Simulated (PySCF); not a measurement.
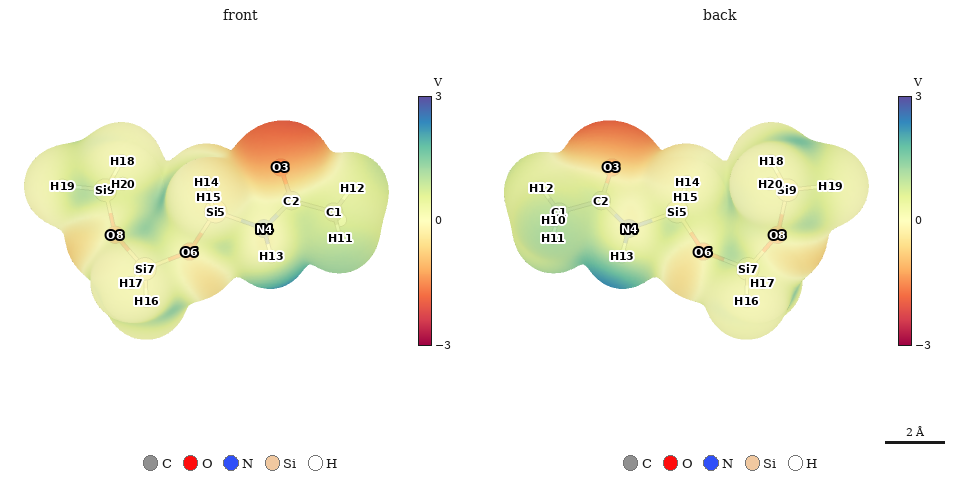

The picture shows: C2H11NO3Si3 (SMILES CC(=O)N[SiH2]O[SiH2]O[SiH3]). The electrostatic potential painted on the density surface at 0.002 e/bohr³, seen from the front and from behind; red is negative and blue positive.

Geometry: PBE0-D3(BJ)/def2-SVP.

All numbers below come from PBE0/pcSseg-1, SCF density, gas phase, non-relativistic in PySCF.

The calculation's input:

```
{"job": {"kind": "nmr", "xc": "PBE0", "basis": "pcSseg-1"}, "charge": 0, "multiplicity": 1}
C     -4.118104    -0.201354    -0.890921
C     -2.761127    -0.593522    -0.370802
O     -2.478300    -1.726183    -0.012538
N     -1.795260     0.365719    -0.307894
Si    -0.244799    -0.212863     0.304587
O      0.697222     1.157429     0.246856
Si     2.218894     1.752298     0.483017
O      3.344331     0.571971     0.252788
Si     3.805938    -0.969917    -0.138902
H     -4.052691     0.047365    -1.961539
H     -4.503608     0.684272    -0.363859
H     -4.809198    -1.041264    -0.759100
H     -1.979642     1.319224    -0.595681
H      0.344073    -1.245048    -0.587500
H     -0.353730    -0.686007     1.708137
H      2.440356     2.839951    -0.504997
H      2.343911     2.254328     1.877554
H      3.002805    -1.956512     0.643414
H      5.249574    -1.128551     0.193165
H      3.598415    -1.217627    -1.596174
```

Launched as:

```sh
OMP_NUM_THREADS=1 python probes_run.py task.json out
```

Describe the electrostatic potential map.

Answer. The most negative region (about −1.9 V, or −44 kcal/mol for a unit charge) lies over O3, the most positive (about +2.2 V, or +51 kcal/mol for a unit charge) over H13. O3 is a likely acceptor of a hydrogen bond.

The PBE0/pcSseg-1 NMR shielding run behind this (20 atoms in its input) took 1.9 min on one thread of Arm Neoverse N1, with a peak memory of 1.1 GiB. The host was shared with other jobs, which can slow a run.
